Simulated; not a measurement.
Input

```
crystal:
  lattice:
    - [-3.7894705905, 3.7894705905, 3.8629709347]
    - [3.7894705905, -3.7894705905, 3.8629709347]
    - [3.7894705905, 3.7894705905, -3.8629709347]
  atoms:
    - { symbol: Sr, position: [0.0968945099, 0.0968945099, 0.0] }
    - { symbol: Cd, position: [0.5480582427, 0.5480582427, 0.0] }
    - { symbol: I, position: [0.5496356387, 0.6867465022, 0.4893120223] }
    - { symbol: I, position: [0.0603236164, 0.5496356387, 0.8628891365] }
    - { symbol: I, position: [0.6867465022, 0.1974344799, 0.1371108635] }
    - { symbol: I, position: [0.1974344799, 0.0603236164, 0.5106879777] }
kpoints:
  mp_grid: { grid: [6, 6, 6] }
  band_path:
    path:
      - [0.0, 0.0, 0.0]
      - [0.0, 0.0, 0.5]
      - [0.25, 0.25, 0.25]
      - [0.0, 0.5, 0.0]
      - [0.5, 0.5, -0.5]
      - [0.490577058, 0.509422942, -0.490577058]
      - [-0.490577058, 0.490577058, 0.490577058]
      - [-0.4811541159, 0.4811541159, 0.5]
      - [0.5, 0.5, -0.4811541159]
    npoints: 1
hamiltonian:
  xc: r2scan
  dispersion: rvv10
scf:
  occupations: { method: fermi_dirac, width: 0.03 }
  n_extra_bands: 5
output:
  forces: true
  stress: true
  eigenvalues: true
  write_density: true
  write_potential: true
  elf: true
  volumetric_format: npy
```

Command:

```sh
dft run input.yaml --threads 2 --pin off --max-ram 29491MiB --backend cpu --events-out ev --progress --plain --runs-dir out
```

Below, planes, directions and counts refer to the conventional cell (a = 7.58 Å, b = 7.58 Å, c = 7.73 Å, α = 90.00°, β = 90.00°, γ = 90.00°).

Space group I4; a cell that goes back to a database of computed crystals (as listed there, or changed since), not necessarily the ambient phase; started from the WOF4-79 prototype, which need not be the ambient phase.

Theory: DFT, r2SCAN+rVV10, plane waves, PAW.

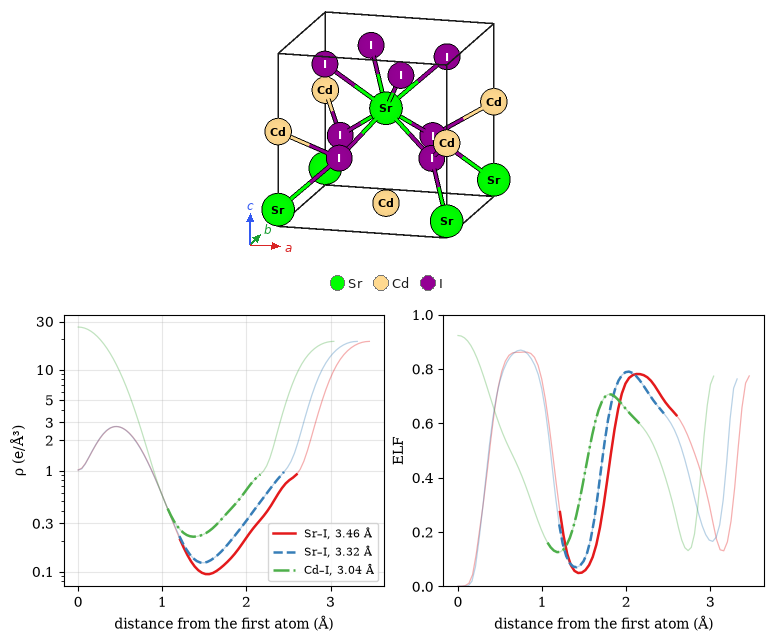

SrCdI₄. Valence pseudo-density and ELF along straight lines between neighbouring atoms. Thin, pale parts lie inside the atomic spheres. The structure is drawn too.

Core electrons are frozen (PAW), and the valence fields are smoothed inside the atomic spheres.

### What can be read from the curves?

Sr–I (3.46 Å): the density is about 0.12 e/Å³ at the midpoint, with its minimum of 0.09 e/Å³ about 1.6 Å from Sr; the ELF peaks at about 0.80 in the valence shell of I, 1.3 Å from its nucleus, and drops to about 0.05 between the two atoms; a largely ionic contact.
Sr–I (3.32 Å): the density is about 0.15 e/Å³ at the midpoint, with its minimum of 0.12 e/Å³ about 1.5 Å from Sr; the ELF peaks at about 0.80 in the valence shell of I, 1.3 Å from its nucleus, and drops to about 0.05 between the two atoms: an ionic contact with no shared pair.
Cd–I (3.04 Å): the density is about 0.24 e/Å³ at the midpoint; the ELF peaks at about 0.70 in the valence shell of I, 1.3 Å from its nucleus, and drops to about 0.15 between the two atoms.

The r2SCAN+rVV10 single point behind this (6 atoms in its input) took 52 s (wall time) on 2 threads of AMD EPYC 7R13 (Zen 3), with a peak memory of 1.4 GiB. The host was shared with other jobs. The program was a development build.
